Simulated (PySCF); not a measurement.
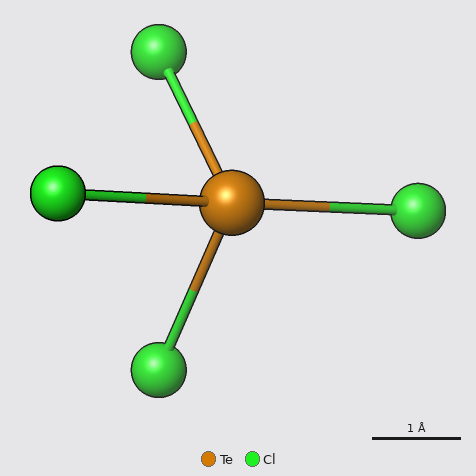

A ball-and-stick model of a molecule. Every bond is drawn as one stick, whatever its order.

Computed geometry: PBE/def2-SVP with core potentials optimisation.

Question: Count the atoms of each element.

Answer: TeCl4, 5 atoms: 1 tellurium and 4 chlorine.

Question: Give the symmetry (Schoenflies symbol).

Answer: C2v.

Question: How many bonds of each kind are drawn?

Answer: 4 Cl–Te. Sticks follow a distance rule.

Question: How many atoms are distinct by symmetry?

Answer: 3: 1 Te, 2 Cl, 2 Cl.

More results for the same structure follow; atom numbers are the same in all pictures, views and colours differ.

### Shape

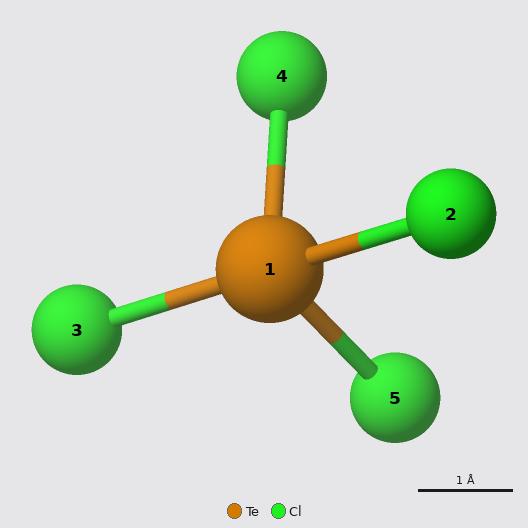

Atoms carry their numbers in the input.

Which atoms are bonded, and how long are the bonds?

| bond | length (Å) |
| --- | --- |
| Te1–Cl2 | 2.478 |
| Te1–Cl3 | 2.478 |
| Te1–Cl4 | 2.384 |
| Te1–Cl5 | 2.384 |

### Dipole moment

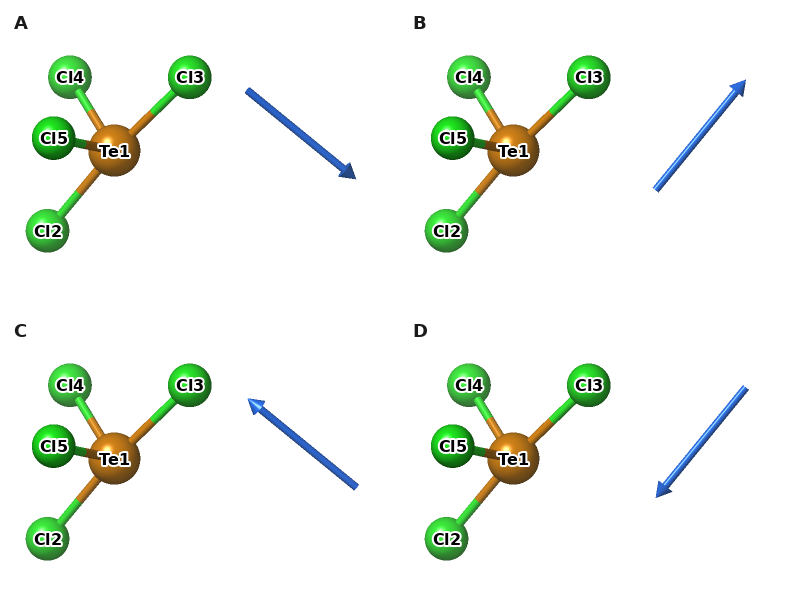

The same molecule four times, each with an arrow. Level of theory: RKS-based PBE, Te def2-SVP with ECP28, Cl def2-SVP; scalar-relativistic core potentials; density fitting (PySCF 2.14.0).

Question: Which arrow points along the dipole moment, from the negative to the positive end?

Answer: A. The dipole moment is 1.08 D; it points from the side of Cl4, Cl5 to the side of Te1, Cl2, Cl3 (the outermost atoms at the two ends).

### Charges

The questions are on atomic polar tensor charges. Level of theory: RKS-based PBE, Te def2-SVP with ECP28, Cl def2-SVP; scalar-relativistic core potentials; density fitting (PySCF 2.14.0).

List the atomic polar tensor charges.

```json
{"atom": "Te1", "value (e)": "2.01"}
{"atom": "Cl2", "value (e)": "−0.59"}
{"atom": "Cl3", "value (e)": "−0.59"}
{"atom": "Cl4", "value (e)": "−0.41"}
{"atom": "Cl5", "value (e)": "−0.41"}
```

### Thermal motion

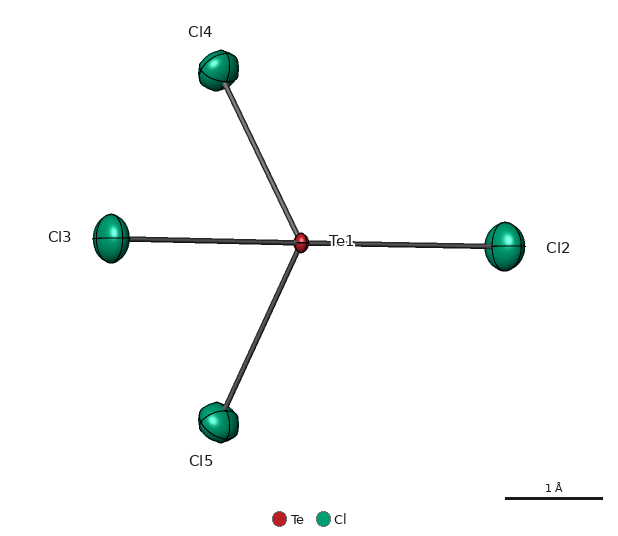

Displacement ellipsoids at the 50 % level, enlarged 3 times, from the internal vibrations of the free molecule (harmonic, no overall translation or rotation; no half-axis is drawn under 0.075 Å). Vibrations computed with RKS-based PBE, Te def2-SVP with ECP28, Cl def2-SVP; scalar-relativistic core potentials; density fitting (PySCF 2.14.0). Temperature: 0 K (zero-point motion alone).

Question: Which atom has the largest mean-square displacement?

Answer: Cl2, Cl3, with U_eq = 0.0025 Å².

Give the displacement parameters, one line for each set of equivalent atoms.

```tsv
atom	U_eq (Å²)	rms amplitudes (Å)
Te1	0.00039	0.016, 0.021, 0.022
Cl2, Cl3	0.0025	0.037, 0.054, 0.056
Cl4, Cl5	0.0021	0.039, 0.047, 0.049
```

Run time: the PySCF run behind this (5 atoms in its input) took 33 s of wall time on 4 threads (processor not recorded).
